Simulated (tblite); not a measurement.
## Geometry relaxation of SiNH₃Br (part 1 of 2)

- system: SiNH₃Br, multiplicity 2, SMILES N[SiH]Br
- method: GFN1-xTB, U-SCC (tblite 0.8.0)

The geometry comes from this level: GFN2-xTB.

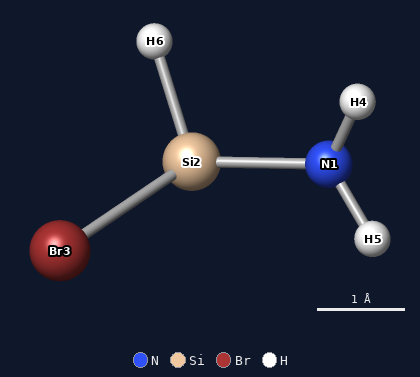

Figure 1. The structure as given in the input (ball-and-stick view, seen at a tilt; atoms are numbered from 1 in the order of the input).

**Input file (xtb_job.py)**
```python
import json
import numpy as np
from tblite.interface import Calculator
from tblite.interface import symbols_to_numbers
from scipy.optimize import minimize

symbols = list(map(str, np.loadtxt("start.xyz", skiprows=2, usecols=0, dtype=str, ndmin=1)))
numbers = np.array(symbols_to_numbers(symbols))
positions = np.loadtxt("start.xyz", skiprows=2, usecols=(1, 2, 3), ndmin=2) / 0.52917721

tb = Calculator("GFN1-xTB", numbers, positions, charge=0, uhf=1)
tb.set("verbosity", 0)
tb.set("accuracy", 0.01)
tb.add("spin-polarization", 1.0)
last, frames, energies, grads = [None], [], [], []

def fun(x):
    tb.update(x.reshape(-1, 3))
    last[0] = tb.singlepoint(last[0])
    return float(last[0].get('energy')), last[0].get('gradient').ravel()

def show(x):
    e, g = fun(x)
    frames.append(x.reshape(-1, 3).tolist())
    energies.append(e)
    grads.append(g.reshape(-1, 3).tolist())
    print(f"{len(energies) - 1:4d} {e:16.9f} {np.abs(g).max():12.3e} {np.linalg.norm(g):12.3e}")

print("step      energy/Eh       max grad     grad norm")
show(positions.ravel())
opt = minimize(fun, positions.ravel(), jac=True, method="BFGS", callback=show, options={"gtol": 3e-05, "maxiter": 500})
print("converged:", opt.success, "-", opt.message)
fun(opt.x)
res = last[0]
final = opt.x.reshape(-1, 3)
print("final geometry (angstrom)")
for s, p in zip(symbols, final * 0.529177210903):
    print(f"{s:<2} {p[0]:12.6f} {p[1]:12.6f} {p[2]:12.6f}")
print(f"Energy: {res.get('energy') * 627.5095:.8f} kcal/mol")
eps = np.atleast_2d(res.get("orbital-energies")) * 27.211386
occ = np.atleast_2d(res.get("orbital-occupations"))
filled = occ.sum(axis=0) if eps.shape[0] == 1 else occ[0]
homo = np.nonzero(filled > 0.5)[0].max()
print("  MO   occupation   energy/eV")
for i in range(max(0, homo - 4), min(eps.shape[1], homo + 5)):
    print(f"{i + 1:4d} {filled[i]:10.4f} {eps[0, i]:12.4f}")
mu = res.get("dipole") * 2.541746
print(f"dipole: {np.linalg.norm(mu):.4f} D, components " + " ".join(f"{c:.4f}" for c in mu))
q = res.get("charges")
print("Charges:", " ".join(f"{s}{i + 1}={c:+.4f}" for i, (s, c) in enumerate(zip(symbols, q))))
out = {k: np.asarray(res.get(k)).tolist() for k in ("energy", "gradient", "charges", "dipole", "orbital-energies", "orbital-occupations")}
out.update(symbols=symbols, positions=(positions * 0.529177210903).tolist(), final=final.tolist(), frames=frames, step_energies=energies, grads=grads, success=bool(opt.success))
json.dump(out, open("results.json", "w"))
```

**File start.xyz**
```
6

N     -0.747590     0.302260    -0.551040
Si     0.029290    -0.400580     0.798840
Br     1.905880    -1.536970     0.238050
H     -0.508630     1.224160    -0.881220
H     -1.144500    -0.256430    -1.286560
H      0.465540     0.667570     1.681930
```

Run as:
```bash
python xtb_job.py
```

**Output**
```
step      energy/Eh       max grad     grad norm
   0    -10.574985103    1.201e-02    1.939e-02
   1    -10.575310670    8.895e-03    1.526e-02
   2    -10.575827642    5.688e-03    1.164e-02
   3    -10.576256903    5.220e-03    1.213e-02
   4    -10.576410684    4.657e-03    1.140e-02
   5    -10.576649901    4.308e-03    9.256e-03
   6    -10.576862984    4.418e-03    8.757e-03
   7    -10.576968698    4.165e-03    8.820e-03
   8    -10.577131492    3.668e-03    8.852e-03
   9    -10.577320488    4.239e-03    8.526e-03
  10    -10.577457963    3.324e-03    7.441e-03
  11    -10.577546128    3.571e-03    6.367e-03
  12    -10.577611616    2.425e-03    5.206e-03
  13    -10.577656275    1.971e-03    4.372e-03
  14    -10.577689819    1.850e-03    4.354e-03
  15    -10.577730374    2.801e-03    5.012e-03
  16    -10.577785891    3.352e-03    5.725e-03
  17    -10.577846893    2.500e-03    5.223e-03
  18    -10.577888772    1.456e-03    3.586e-03
  19    -10.577907894    1.313e-03    2.951e-03
  20    -10.577923776    2.293e-03    3.257e-03
  21    -10.577949008    3.023e-03    4.055e-03
  22    -10.577987031    3.083e-03    4.764e-03
  23    -10.578026879    2.064e-03    4.286e-03
  24    -10.578053967    2.083e-03    3.298e-03
  25    -10.578068759    9.670e-04    2.228e-03
  26    -10.578077704    1.215e-03    2.557e-03
  27    -10.578090791    1.183e-03    2.829e-03
  28    -10.578112707    1.467e-03    3.263e-03
  29    -10.578151377    2.062e-03    4.088e-03
  30    -10.578220924    2.253e-03    4.598e-03
  31    -10.578329978    3.908e-03    6.118e-03
  32    -10.578458962    6.135e-03    1.023e-02
  33    -10.578581244    8.427e-03    1.480e-02
  34    -10.578760860    4.249e-03    9.003e-03
  35    -10.578938330    2.925e-03    5.898e-03
  36    -10.579021126    2.727e-03    6.160e-03
  37    -10.579077073    4.595e-03    7.896e-03
  38    -10.579147513    3.356e-03    6.441e-03
  39    -10.579218045    3.113e-03    5.537e-03
  40    -10.579319869    3.651e-03    5.689e-03
  41    -10.579404445    3.694e-03    6.458e-03
  42    -10.579454554    4.378e-03    7.220e-03
  43    -10.579511908    4.273e-03    6.576e-03
  44    -10.579561225    2.512e-03    4.666e-03
  45    -10.579625741    1.679e-03    3.349e-03
  46    -10.579642133    1.325e-03    2.726e-03
  47    -10.579651363    1.237e-03    2.618e-03
  48    -10.579666968    1.144e-03    2.747e-03
  49    -10.579692253    1.566e-03    3.216e-03
  50    -10.579727506    1.985e-03    3.736e-03
  51    -10.579750833    1.595e-03    2.827e-03
  52    -10.579762879    5.727e-04    1.142e-03
  53    -10.579764502    4.266e-04    6.890e-04
  54    -10.579765074    5.054e-04    8.418e-04
  55    -10.579765991    4.537e-04    8.388e-04
  56    -10.579767448    4.868e-04    9.574e-04
  57    -10.579769483    3.637e-04    7.311e-04
  58    -10.579770668    2.092e-04    4.671e-04
  59    -10.579771083    9.923e-05    1.922e-04
  60    -10.579771134    3.118e-05    5.756e-05
  61    -10.579771146    2.449e-05    4.129e-05
converged: True - Optimization terminated successfully.
final geometry (angstrom)
N     -0.581459     0.330704    -0.586992
Si     0.061777    -0.341153     0.875133
Br     1.694869    -1.767318     0.271905
H     -1.186041     1.136317    -0.617683
H     -0.674229    -0.177307    -1.452509
H      0.685074     0.818767     1.510146
Energy: -6638.90690184 kcal/mol
  MO   occupation   energy/eV
   6     1.0000     -12.3055
   7     1.0000     -11.8701
   8     1.0000     -11.7340
   9     1.0000     -11.4370
  10     1.0000      -8.6212
  11     0.0000      -5.0960
  12     0.0000      -4.6473
  13     0.0000      -3.2661
  14     0.0000      -2.7392
dipole: 3.0410 D, components -2.6220 1.4249 -0.5850
Charges: N1=-0.4831 Si2=+0.2312 Br3=-0.0973 H4=+0.2044 H5=+0.2057 H6=-0.0609
```

**Trajectory as extended XYZ (Å, eV, eV/Å), 62 frames, from step=0 to step=61**
```
6
Properties=species:S:1:pos:R:3:forces:R:3 step=0 energy=-287.76000
N    -0.7476    0.3023   -0.5510    0.2991   0.2400  -0.1044
Si    0.0293   -0.4006    0.7988    0.0827  -0.6173   0.4746
Br    1.9059   -1.5370    0.2381    0.0805  -0.0287   0.0328
H    -0.5086    1.2242   -0.8812   -0.2494   0.0561  -0.1578
H    -1.1445   -0.2564   -1.2866   -0.1723   0.1470  -0.1075
H     0.4655    0.6676    1.6819   -0.0406   0.2029  -0.1377
6
Properties=species:S:1:pos:R:3:forces:R:3 step=1 energy=-287.76886
N    -0.7445    0.3047   -0.5521    0.2855  -0.0133  -0.0085
Si    0.0301   -0.4069    0.8037   -0.0020  -0.4574   0.3256
Br    1.9067   -1.5373    0.2384    0.1011  -0.0490   0.0305
H    -0.5112    1.2247   -0.8828   -0.2096   0.1595  -0.1751
H    -1.1463   -0.2549   -1.2877   -0.1263   0.1945  -0.0294
H     0.4651    0.6697    1.6805   -0.0486   0.1657  -0.1431
6
Properties=species:S:1:pos:R:3:forces:R:3 step=2 energy=-287.78293
N    -0.7365    0.3060   -0.5530    0.2925  -0.1979   0.0666
Si    0.0306   -0.4207    0.8138   -0.0992  -0.1694   0.0927
Br    1.9094   -1.5385    0.2392    0.1208  -0.0778   0.0337
H    -0.5173    1.2285   -0.8876   -0.1781   0.1407  -0.1087
H    -1.1501   -0.2498   -1.2890   -0.0672   0.2252   0.0740
H     0.4638    0.6745    1.6766   -0.0688   0.0793  -0.1583
6
Properties=species:S:1:pos:R:3:forces:R:3 step=3 energy=-287.79461
N    -0.7206    0.3050   -0.5532    0.2684  -0.2517   0.0477
Si    0.0296   -0.4413    0.8283   -0.1345   0.1849  -0.1755
Br    1.9150   -1.5415    0.2410    0.1045  -0.0947   0.0534
H    -0.5286    1.2350   -0.8952   -0.1431  -0.0003   0.0547
H    -1.1563   -0.2393   -1.2894    0.0002   0.2114   0.1911
H     0.4608    0.6821    1.6685   -0.0955  -0.0495  -0.1714
6
Properties=species:S:1:pos:R:3:forces:R:3 step=4 energy=-287.79880
N    -0.7120    0.3030   -0.5533    0.2395  -0.1846   0.0112
Si    0.0282   -0.4469    0.8319   -0.0809   0.2275  -0.2220
Br    1.9180   -1.5435    0.2423    0.0651  -0.0806   0.0709
H    -0.5343    1.2367   -0.8971   -0.1225  -0.0432   0.1186
H    -1.1586   -0.2335   -1.2877   -0.0054   0.1551   0.1822
H     0.4587    0.6842    1.6638   -0.0957  -0.0743  -0.1608
6
Properties=species:S:1:pos:R:3:forces:R:3 step=5 energy=-287.80531
N    -0.6976    0.2991   -0.5538    0.1689  -0.0513  -0.0659
Si    0.0258   -0.4517    0.8340    0.0400   0.1876  -0.2215
Br    1.9225   -1.5471    0.2450   -0.0070  -0.0484   0.0993
H    -0.5435    1.2378   -0.8975   -0.0817  -0.0552   0.1882
H    -1.1620   -0.2242   -1.2833   -0.0380   0.0422   0.1268
H     0.4547    0.6861    1.6555   -0.0823  -0.0750  -0.1268
6
Properties=species:S:1:pos:R:3:forces:R:3 step=6 energy=-287.81110
N    -0.6788    0.2941   -0.5556    0.0561   0.1009  -0.1744
Si    0.0240   -0.4536    0.8324    0.1890   0.0432  -0.1424
Br    1.9273   -1.5519    0.2498   -0.0788  -0.0132   0.1255
H    -0.5550    1.2381   -0.8945   -0.0258   0.0001   0.2272
H    -1.1664   -0.2134   -1.2762   -0.0917  -0.0983   0.0299
H     0.4488    0.6868    1.6441   -0.0488  -0.0327  -0.0658
6
Properties=species:S:1:pos:R:3:forces:R:3 step=7 energy=-287.81398
N    -0.6703    0.2923   -0.5583    0.0109   0.1115  -0.1828
Si    0.0252   -0.4526    0.8289    0.2142  -0.0450  -0.0808
Br    1.9285   -1.5543    0.2534   -0.0762  -0.0130   0.1238
H    -0.5600    1.2382   -0.8901   -0.0056   0.0819   0.1992
H    -1.1691   -0.2100   -1.2724   -0.1192  -0.1446  -0.0297
H     0.4456    0.6863    1.6385   -0.0241   0.0091  -0.0297
6
Properties=species:S:1:pos:R:3:forces:R:3 step=8 energy=-287.81841
N    -0.6578    0.2904   -0.5646   -0.0452   0.0685  -0.1709
Si    0.0297   -0.4517    0.8225    0.1777  -0.1260  -0.0066
Br    1.9293   -1.5580    0.2605   -0.0235  -0.0384   0.1048
H    -0.5672    1.2404   -0.8811    0.0073   0.1886   0.1401
H    -1.1748   -0.2069   -1.2672   -0.1300  -0.1605  -0.0873
H     0.4408    0.6858    1.6299    0.0137   0.0679   0.0198
6
Properties=species:S:1:pos:R:3:forces:R:3 step=9 energy=-287.82355
N    -0.6411    0.2882   -0.5754   -0.1029   0.0151  -0.1549
Si    0.0380   -0.4529    0.8142    0.0602  -0.1382   0.0439
Br    1.9305   -1.5639    0.2715    0.0832  -0.0928   0.0679
H    -0.5773    1.2467   -0.8673    0.0009   0.2180   0.0853
H    -1.1845   -0.2046   -1.2614   -0.0976  -0.1196  -0.1110
H     0.4343    0.6866    1.6184    0.0563   0.1175   0.0688
6
Properties=species:S:1:pos:R:3:forces:R:3 step=10 energy=-287.82729
N    -0.6285    0.2866   -0.5870   -0.1143  -0.0053  -0.0999
Si    0.0459   -0.4557    0.8076   -0.0663  -0.0652   0.0336
Br    1.9328   -1.5704    0.2819    0.1709  -0.1364   0.0364
H    -0.5859    1.2549   -0.8541   -0.0223   0.1336   0.0564
H    -1.1940   -0.2043   -1.2580   -0.0465  -0.0459  -0.1079
H     0.4297    0.6889    1.6096    0.0784   0.1193   0.0814
6
Properties=species:S:1:pos:R:3:forces:R:3 step=11 energy=-287.82969
N    -0.6235    0.2863   -0.5958   -0.0824  -0.0217  -0.0099
Si    0.0503   -0.4579    0.8036   -0.1197   0.0167  -0.0051
Br    1.9362   -1.5760    0.2888    0.1836  -0.1372   0.0261
H    -0.5908    1.2615   -0.8448   -0.0492   0.0359   0.0328
H    -1.2004   -0.2057   -1.2577   -0.0096   0.0232  -0.1016
H     0.4282    0.6918    1.6059    0.0773   0.0832   0.0579
6
Properties=species:S:1:pos:R:3:forces:R:3 step=12 energy=-287.83148
N    -0.6225    0.2862   -0.6015   -0.0551  -0.0295   0.0521
Si    0.0516   -0.4591    0.8012   -0.0854   0.0628  -0.0360
Br    1.9408   -1.5814    0.2934    0.1247  -0.0972   0.0352
H    -0.5941    1.2662   -0.8384   -0.0697  -0.0449   0.0164
H    -1.2045   -0.2068   -1.2597    0.0218   0.0787  -0.0851
H     0.4288    0.6949    1.6051    0.0635   0.0301   0.0174
6
Properties=species:S:1:pos:R:3:forces:R:3 step=13 energy=-287.83269
N    -0.6240    0.2861   -0.6038   -0.0416  -0.0243   0.0710
Si    0.0509   -0.4591    0.7998   -0.0010   0.0591  -0.0413
Br    1.9453   -1.5858    0.2962    0.0357  -0.0409   0.0529
H    -0.5965    1.2683   -0.8350   -0.0777  -0.0811   0.0086
H    -1.2062   -0.2068   -1.2628    0.0374   0.1014  -0.0710
H     0.4306    0.6973    1.6056    0.0473  -0.0142  -0.0203
6
Properties=species:S:1:pos:R:3:forces:R:3 step=14 energy=-287.83360
N    -0.6258    0.2856   -0.6043   -0.0433  -0.0074   0.0550
Si    0.0502   -0.4584    0.7985    0.0786   0.0265  -0.0243
Br    1.9491   -1.5894    0.2988   -0.0387   0.0063   0.0669
H    -0.5993    1.2685   -0.8329   -0.0742  -0.0819   0.0088
H    -1.2067   -0.2051   -1.2660    0.0414   0.0951  -0.0618
H     0.4326    0.6989    1.6058    0.0362  -0.0387  -0.0446
6
Properties=species:S:1:pos:R:3:forces:R:3 step=15 energy=-287.83471
N    -0.6278    0.2846   -0.6044   -0.0454   0.0138   0.0295
Si    0.0508   -0.4573    0.7964    0.1440  -0.0210   0.0059
Br    1.9531   -1.5939    0.3032   -0.1012   0.0483   0.0748
H    -0.6042    1.2680   -0.8296   -0.0631  -0.0558   0.0111
H    -1.2071   -0.2016   -1.2704    0.0370   0.0667  -0.0574
H     0.4352    0.7002    1.6048    0.0286  -0.0521  -0.0638
6
Properties=species:S:1:pos:R:3:forces:R:3 step=16 energy=-287.83622
N    -0.6299    0.2830   -0.6051   -0.0460   0.0348   0.0001
Si    0.0541   -0.4562    0.7928    0.1724  -0.0706   0.0409
Br    1.9579   -1.6004    0.3116   -0.1406   0.0800   0.0708
H    -0.6132    1.2672   -0.8237   -0.0435  -0.0082   0.0168
H    -1.2080   -0.1952   -1.2772    0.0317   0.0182  -0.0507
H     0.4390    0.7016    1.6015    0.0259  -0.0542  -0.0779
6
Properties=species:S:1:pos:R:3:forces:R:3 step=17 energy=-287.83788
N    -0.6322    0.2813   -0.6065   -0.0330   0.0394  -0.0093
Si    0.0606   -0.4558    0.7884    0.1242  -0.0917   0.0568
Br    1.9620   -1.6076    0.3234   -0.1285   0.0830   0.0499
H    -0.6250    1.2668   -0.8154   -0.0221   0.0469   0.0245
H    -1.2091   -0.1873   -1.2857    0.0299  -0.0359  -0.0396
H     0.4436    0.7026    1.5959    0.0296  -0.0418  -0.0823
6
Properties=species:S:1:pos:R:3:forces:R:3 step=18 energy=-287.83902
N    -0.6338    0.2803   -0.6079   -0.0150   0.0292   0.0003
Si    0.0672   -0.4565    0.7853    0.0160  -0.0650   0.0415
Br    1.9635   -1.6121    0.3332   -0.0669   0.0523   0.0212
H    -0.6344    1.2673   -0.8083   -0.0100   0.0678   0.0326
H    -1.2098   -0.1818   -1.2925    0.0392  -0.0623  -0.0208
H     0.4473    0.7028    1.5901    0.0367  -0.0220  -0.0749
6
Properties=species:S:1:pos:R:3:forces:R:3 step=19 energy=-287.83954
N    -0.6351    0.2804   -0.6082    0.0005   0.0117   0.0167
Si    0.0701   -0.4575    0.7847   -0.0675  -0.0249   0.0168
Br    1.9628   -1.6129    0.3372   -0.0115   0.0190   0.0026
H    -0.6380    1.2683   -0.8052   -0.0106   0.0604   0.0347
H    -1.2093   -0.1807   -1.2955    0.0493  -0.0575  -0.0055
H     0.4494    0.7024    1.5870    0.0399  -0.0086  -0.0652
6
Properties=species:S:1:pos:R:3:forces:R:3 step=20 energy=-287.83997
N    -0.6362    0.2809   -0.6080    0.0060   0.0051   0.0200
Si    0.0709   -0.4587    0.7849   -0.1179   0.0093  -0.0045
Br    1.9618   -1.6127    0.3395    0.0249  -0.0062  -0.0091
H    -0.6400    1.2698   -0.8031   -0.0146   0.0321   0.0373
H    -1.2080   -0.1812   -1.2975    0.0619  -0.0405   0.0113
H     0.4514    0.7019    1.5842    0.0398   0.0002  -0.0549
6
Properties=species:S:1:pos:R:3:forces:R:3 step=21 energy=-287.84066
N    -0.6390    0.2819   -0.6067    0.0170  -0.0049   0.0224
Si    0.0702   -0.4603    0.7855   -0.1555   0.0443  -0.0298
Br    1.9605   -1.6120    0.3422    0.0541  -0.0313  -0.0205
H    -0.6427    1.2719   -0.8001   -0.0232  -0.0051   0.0381
H    -1.2044   -0.1825   -1.3008    0.0727  -0.0145   0.0296
H     0.4554    0.7011    1.5799    0.0348   0.0115  -0.0399
6
Properties=species:S:1:pos:R:3:forces:R:3 step=22 energy=-287.84169
N    -0.6425    0.2833   -0.6048    0.0191   0.0056   0.0007
Si    0.0674   -0.4628    0.7861   -0.1585   0.0701  -0.0493
Br    1.9595   -1.6121    0.3474    0.0623  -0.0500  -0.0310
H    -0.6489    1.2755   -0.7939   -0.0323  -0.0707   0.0423
H    -1.1981   -0.1840   -1.3062    0.0855   0.0190   0.0529
H     0.4625    0.7001    1.5713    0.0240   0.0259  -0.0156
6
Properties=species:S:1:pos:R:3:forces:R:3 step=23 energy=-287.84278
N    -0.6471    0.2850   -0.6024    0.0303   0.0055  -0.0155
Si    0.0626   -0.4648    0.7861   -0.1061   0.0657  -0.0487
Br    1.9591   -1.6132    0.3540    0.0333  -0.0496  -0.0358
H    -0.6575    1.2788   -0.7856   -0.0414  -0.0985   0.0375
H    -1.1890   -0.1850   -1.3127    0.0766   0.0374   0.0530
H     0.4719    0.6992    1.5605    0.0074   0.0396   0.0095
6
Properties=species:S:1:pos:R:3:forces:R:3 step=24 energy=-287.84351
N    -0.6472    0.2854   -0.6021    0.0250   0.0387  -0.0348
Si    0.0591   -0.4660    0.7846   -0.0241   0.0332  -0.0186
Br    1.9602   -1.6160    0.3602   -0.0160  -0.0305  -0.0339
H    -0.6666    1.2806   -0.7775   -0.0384  -0.1071   0.0363
H    -1.1833   -0.1836   -1.3163    0.0557   0.0221   0.0252
H     0.4778    0.6996    1.5511   -0.0024   0.0436   0.0258
6
Properties=species:S:1:pos:R:3:forces:R:3 step=25 energy=-287.84391
N    -0.6468    0.2857   -0.6024    0.0353   0.0087  -0.0191
Si    0.0573   -0.4657    0.7833    0.0320   0.0034   0.0120
Br    1.9606   -1.6181    0.3630   -0.0497  -0.0137  -0.0310
H    -0.6719    1.2799   -0.7730   -0.0366  -0.0333   0.0238
H    -1.1798   -0.1821   -1.3178    0.0266  -0.0071  -0.0145
H     0.4807    0.7004    1.5469   -0.0076   0.0420   0.0289
6
Properties=species:S:1:pos:R:3:forces:R:3 step=26 energy=-287.84416
N    -0.6433    0.2852   -0.6045    0.0228   0.0246  -0.0233
Si    0.0579   -0.4660    0.7816    0.0552  -0.0065   0.0361
Br    1.9614   -1.6212    0.3663   -0.0625  -0.0052  -0.0315
H    -0.6777    1.2800   -0.7682   -0.0288  -0.0208   0.0240
H    -1.1795   -0.1799   -1.3184    0.0194  -0.0275  -0.0344
H     0.4812    0.7020    1.5432   -0.0062   0.0354   0.0291
6
Properties=species:S:1:pos:R:3:forces:R:3 step=27 energy=-287.84451
N    -0.6402    0.2852   -0.6066    0.0221  -0.0220  -0.0074
Si    0.0589   -0.4658    0.7802    0.0586  -0.0009   0.0550
Br    1.9607   -1.6244    0.3688   -0.0609  -0.0047  -0.0348
H    -0.6841    1.2793   -0.7626   -0.0271   0.0442   0.0128
H    -1.1777   -0.1785   -1.3199    0.0135  -0.0421  -0.0509
H     0.4822    0.7042    1.5400   -0.0062   0.0255   0.0253
6
Properties=species:S:1:pos:R:3:forces:R:3 step=28 energy=-287.84511
N    -0.6349    0.2850   -0.6101    0.0146  -0.0483   0.0048
Si    0.0607   -0.4659    0.7788    0.0476   0.0226   0.0723
Br    1.9588   -1.6296    0.3730   -0.0473  -0.0120  -0.0421
H    -0.6956    1.2795   -0.7525   -0.0257   0.0754   0.0039
H    -1.1737   -0.1771   -1.3232    0.0167  -0.0490  -0.0611
H     0.4846    0.7081    1.5341   -0.0060   0.0112   0.0222
```

Run time: the tblite run behind this (6 atoms in its input) took 1.4 s of wall time on one thread of Intel Xeon at 2.7 GHz. The host was shared with other jobs, which can slow a run.
